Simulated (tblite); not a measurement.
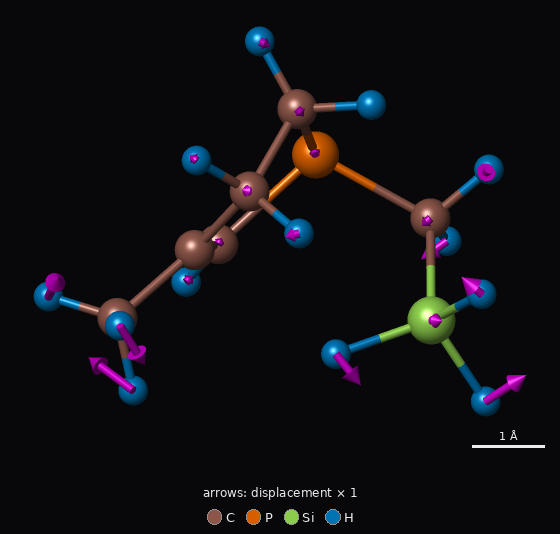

This is a relaxation of C6H13PSi. The starting structure is drawn; purple arrows show the displacements, at their true length. The two geometries are superimposed by the best rigid fit.

The picture is a ball-and-stick view, seen at a tilt.

Method: GFN2-xTB geometry optimisation, gas phase in tblite 0.8.0. 

Question: Atoms of which element are displaced furthest, and by how much?

Answer: Hydrogen: up to 0.92 Å, against 0.21 Å for silicon.

Question: What happened in the run?

Answer: The atom that moves furthest after the best rigid fit is an H atom (0.92 Å). By element the largest moves are H 0.92 Å, Si 0.21 Å, C 0.16 Å, P 0.11 Å. Among the contacts that change: C–C 1.475 → 1.531 Å, C–Si 1.850 → 1.903 Å, C–P 1.866 → 1.815 Å, C–H 1.142 → 1.093 Å. Bond angles that change, for instance: P–C–Si 110.7° → 121.4°, P–C–C 100.7° → 109.1°, C–P–C 108.6° → 100.4°. Among other motions, torsion angles change about C–C by about 50°, C–Si by about 30°. Over 134 geometry steps the energy falls by 23.1 kcal/mol. Cost: 2 s on 1 thread of AMD EPYC 7R43 64-Core Processor, on a shared host.
